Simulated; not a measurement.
**Mo: single-point calculation**

Mo (Im-3m, 1 atom in the cell), computed with DFT, LDA, PAW with the program's default frozen-core files, scalar-relativistic, no spin polarisation.

Its volume is 0.78 times that of the source entry. It belongs to a series of runs on one base structure; here: volume scaled by 0.781, to set the pressure. Figures and captions count atoms from 1; the log counts them from 0 in places.

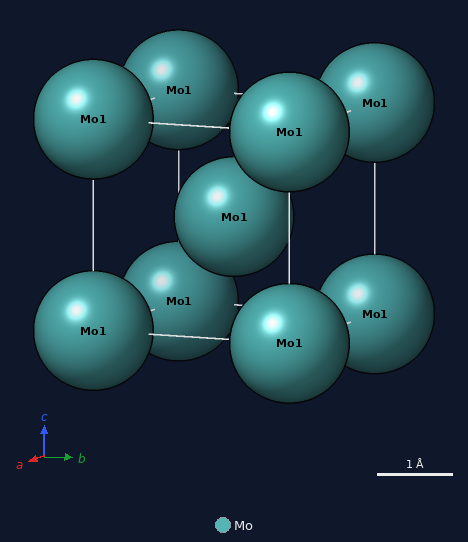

*The structure as given in the input (spheres-only view of the cell 2 times as large as that of the calculation, set on its symmetry axes, seen slightly off an axis; atoms are numbered from 1 in the order of the input). An atom can appear more than once, as a periodic image.*

The input
```yaml
crystal:
  lattice:
    - [-1.4325050108, 1.4325050108, 1.4325050108]
    - [1.4325050108, -1.4325050108, 1.4325050108]
    - [1.4325050108, 1.4325050108, -1.4325050108]
  atoms:
    - { symbol: Mo, position: [0.0, 0.0, 0.0] }
kpoints:
  mp_grid: { grid: [19, 19, 19] }
scf:
  occupations: { method: fermi_dirac, width: 0.05 }
hamiltonian:
  xc: lda
  pseudopotentials: { kind: paw }
output:
  forces: true
  stress: true
  eigenvalues: true
  write_density: true
  write_potential: true
  elf: true
  volumetric_format: npy
```

Run on 1 thread of Arm Neoverse V1, 24 GiB of memory available, shared host.

Launch command:
```bash
dft run input.yaml --threads 1 --pin off --max-ram 3584MiB --backend cpu --events-out ev --progress --plain --runs-dir out
```

The program's output
```
Engine: dft, aarch64-unknown-linux-gnu
Pseudopotentials: kind: paw
Pseudopotential: Mo, paw, valence charge 14, recommended cutoff 420 eV (normal), Mo.paw
Functional definition: SPW92
  exchange = slater_x
  correlation = pw_c
Crystal: 1 atoms, lattice volume = 11.758 Å³
Basis set: ecut = 420 eV, 225 PW (Γ)
Bands: 11, of which v1, the nominal top of the filled ones, is band 7 counted from 1 (6 counted from 0)
Symmetry: 48 space group operations
Space group: Im-3m (ITA 229), of the structure as read, at distance tolerance 2.3e-5 Å
k-points: 220 of 6859
Non-local potential: Mo, projectors of the file, l = 0: 3, l = 1: 2, l = 2: 2, l = 3: 1
PAW form: soft (Blöchl's): semilocal exchange-correlation on the pseudo side does not see the compensation charge
PAW frozen core: Mo, regenerated for the run's functional, and the local potential with it (the file was generated under x = pbe(κ = 0.804, μ = 0.2195149727645171), c = pbe(β = 0.06672455060314922))
PAW one-centre angular grid: Mo, 590 points (default); XC on 64 Gauss nodes
Initial density: superposition of atomic densities (neutral atoms: chi_scale 0, normalization atom), corrected by the library's trained network
Initial wavefunctions: pseudopotential atomic-orbital guess
Functional: x = slater, c = lda
SCF iter   1: F=—  HF=-4841.860601 eV  |F-HF|=—  |Δ(HF+E_count)|=         —  Δρ=1.13e-2  dr2=3.04e-3  ethr=1.77e-3  ⟨swp⟩=5.0  Hψ=14384  notcnv=0
preconditioner: auto → none  [metal: Δε(μ)=0.019 eV  Ē_g=26.573 eV  σ=0.050 eV  W_gap=0.10  n_scr=0 (ndim 8)  ℏωp=37.5 eV  f_vac=0.000  D(μ)=0.93/eV (n_scr^D=12)]
SCF iter   2: F=—  HF=-4841.860768 eV  |F-HF|=—  |Δ(HF+E_count)|=   1.67e-4  Δρ=5.39e-3  dr2=6.55e-4  ethr=2.17e-5  ⟨swp⟩=1.4  Hψ=4316  notcnv=0
SCF iter   3: F=—  HF=-4841.860868 eV  |F-HF|=—  |Δ(HF+E_count)|=   9.98e-5  Δρ=4.32e-4  dr2=1.40e-5  ethr=4.68e-6  ⟨swp⟩=1.3  Hψ=2625  notcnv=0
SCF iter   4: F=—  HF=-4841.860863 eV  |F-HF|=—  |Δ(HF+E_count)|=   4.76e-6  Δρ=1.03e-4  dr2=4.26e-7  ethr=9.97e-8  ⟨swp⟩=2.0  Hψ=3725  notcnv=0
iter 5 did not close the SCF: its close was put off for the readings that it lacked (scf_convergence_deferred on its scf_iter line)
SCF iter   5: F=-4841.860863 eV  HF=-4841.860863 eV  |F-HF|=4.69e-8  |Δ(HF+E_count)|=   6.66e-8  Δρ=3.58e-5  dr2=6.06e-8  ethr=3.04e-9  ⟨swp⟩=2.0  Hψ=3905  notcnv=0
SCF iter   6: F=-4841.860863 eV  HF=-4841.860863 eV  |F-HF|=1.92e-9  |Δ(HF+E_count)|=   2.74e-8  Δρ=7.67e-6  dr2=2.51e-9  ethr=4.33e-10  ⟨swp⟩=5.2  Hψ=12942  notcnv=0
SCF 1 converged in 6 iterations: F = -4841.860863 eV  dr2 = 2.51e-9
  greatest PAW one-centre occupation: 0.999 electrons in one spin orbital (limit 2), on the Mo atom at site 0 (counted from 0), in its partial waves of l = 0
SCF converged after 6 iterations
Free energy (F): -4841.860863 eV
Harris-Foulkes:  -4841.860863 eV  (|F-HF|=1.92e-9)
Internal energy: -4841.853679 eV  (E = F + TS)
E sigma→0 (E₀):  -4841.857271 eV
Entropy (-TS):   -0.007184 eV (-7.184 meV/atom)
Fermi energy:    28.833233 eV
--- Per-component energies (eV) ---
  E_band       = 46.919491
  E_kinetic    = 457.507834
  E_local      = -582.780593  (includes V_loc(G=0)·N_el)
  E_nonlocal   = 151.197085
  E_hartree    = 203.369378
  E_xc         = -187.503787
  E_vxc        = -235.337147  (∫ρ·V_xc dr)
  E_paw        = -3091.606198  (= ΣΔE_a)
  E_vpaw       = -150.405371  (= ΣTr[D̂ρ^β])
  E_aug_tail   = 0.000028  (compensation charges beyond the density's cutoff)
  E_ewald      = -1792.510241
  E_core_change = 0.472816  (= ΣΔE_core)
  E_smearing   = -0.007184  (= −TS)
  E_closure    = 0.000000  (closes the sum)
  Σ components = -4841.860863   (vs F -4841.860863, Δ=0.00e0)
--- Forces (eV/Å), atoms counted from 1 ---
  atom   1  Mo     0.00000000    -0.00000000     0.00000000
  max |Σ_I F_I| component: 3.78e-31 eV/Å
--- Stress (GPa, compression-positive) ---
      119.588938      -0.000000       0.000000
        0.000000     119.588938      -0.000000
       -0.000000      -0.000000     119.588938
  P = ⅓ Tr σ = 119.5889 GPa (1195.889 kbar)
--- Band table (eV; the first three rows and the last of 220) ---
  k-point 0: bands = ["-32.7615", "-4.9952", "-4.9952", "-4.9952", "20.9118", "26.6651", "26.6651", "26.6651", "30.8661", "30.8661", "43.6112"]
  k-point 1: bands = ["-32.7413", "-5.0953", "-5.0245", "-4.9967", "21.0861", "26.5564", "26.6488", "26.8351", "30.6804", "30.8631", "43.7642"]
  k-point 2: bands = ["-32.6824", "-5.3800", "-5.1084", "-5.0010", "21.5678", "26.2556", "26.5847", "27.3383", "30.2842", "30.8640", "44.1712"]
  k-point 219: bands = ["-31.4466", "-7.1771", "-7.1578", "-7.1578", "20.7126", "20.7621", "34.3285", "34.3285", "34.5349", "40.2200", "40.7733"]
```

File rho_z.tsv
```
# z_ang	rho[e/angstrom^3]
# format = dft-planar-average/11
# lattice	-1.432505011	1.432505011	1.432505011
# lattice	1.432505011	-1.432505011	1.432505011
# lattice	1.432505011	1.432505011	-1.432505011
# sites	1
# site	42	0.000000000	0.000000000	0.000000000
0.000000	1.965255e0
0.137843	1.921406e0
0.275686	1.788511e0
0.413529	1.571317e0
0.551371	1.296956e0
0.689214	1.014749e0
0.827057	7.744174e-1
0.964900	6.063179e-1
1.102743	5.153574e-1
1.240586	4.881589e-1
1.378429	5.153574e-1
1.516271	6.063179e-1
1.654114	7.744174e-1
1.791957	1.014749e0
1.929800	1.296956e0
2.067643	1.571317e0
2.205486	1.788511e0
2.343329	1.921406e0
```

File v_z.tsv
```
# z_ang	v_es[eV]	v_tot[eV]
# format = dft-planar-average/11
# xc	lda
# density_cutoff_ev	1680
# datasets	Mo=:simpson_from_first_knot:soft:shift=-1654400
# lattice	-1.432505011	1.432505011	1.432505011
# lattice	1.432505011	-1.432505011	1.432505011
# lattice	1.432505011	1.432505011	-1.432505011
# sites	1
# site	42	0.000000000	0.000000000	0.000000000
0.000000	-3.173637e-1	-1.754857e1
0.137843	3.236513e-1	-1.679846e1
0.275686	2.178817e0	-1.461182e1
0.413529	5.055247e0	-1.118649e1
0.551371	8.657546e0	-6.861261e0
0.689214	1.260195e1	-2.107624e0
0.827057	1.642736e1	2.501979e0
0.964900	1.963975e1	6.364927e0
1.102743	2.179569e1	8.949779e0
1.240586	2.256013e1	9.863919e0
1.378429	2.179569e1	8.949779e0
1.516271	1.963975e1	6.364927e0
1.654114	1.642736e1	2.501979e0
1.791957	1.260195e1	-2.107624e0
1.929800	8.657546e0	-6.861261e0
2.067643	5.055247e0	-1.118649e1
2.205486	2.178817e0	-1.461182e1
2.343329	3.236513e-1	-1.679846e1
```

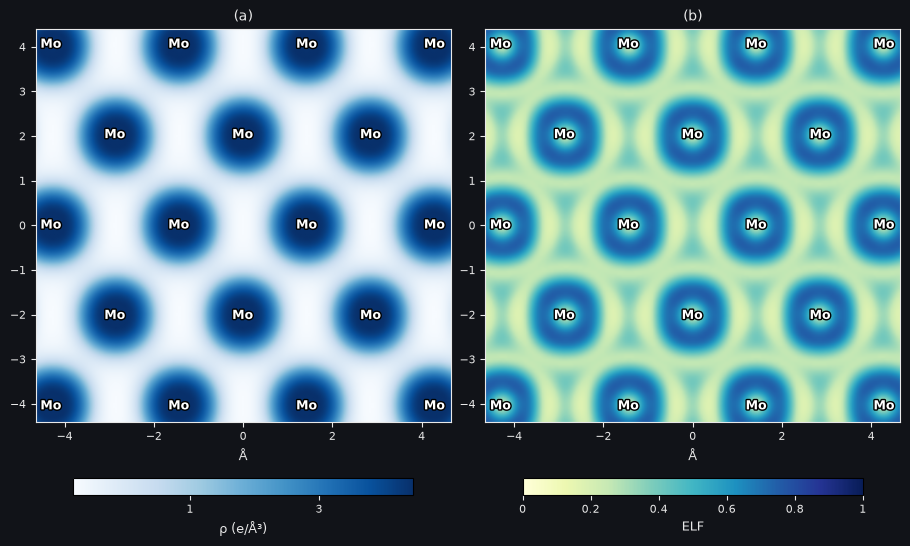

*(a) valence electron density; (b) electron localisation function on the (101) plane of the conventional cell.*

Mo–Mo (2.48 Å): the density is about 0.56 e/Å³ at the midpoint; the ELF is about 0.25 at the midpoint (no localised pair between them). Away from the nuclei the density in this plane falls to 0.37 e/Å³ at its lowest. The strong features right at Mo lie inside the PAW spheres (semicore, d or f shells) and say nothing about bonding. In a PAW calculation such maps are meaningful between the atoms, not at the nuclei.

Results in brief

| quantity | value |
| --- | --- |
| outcome | converged |
| space group (tolerance 0.01 Å) | Im-3m (229) |
| electrons treated | 14 |
| free energy | −4841.8609 eV |
| Fermi energy | 28.833 eV |
| pressure | 119.59 GPa |
| largest force (length of the vector) | under 0.001 eV/Å |
| wall time | 3 s |
| peak memory | 0.28 GiB |

Remarks

The cell is under a pressure of 120 GPa at this level, so it is not at its equilibrium volume.
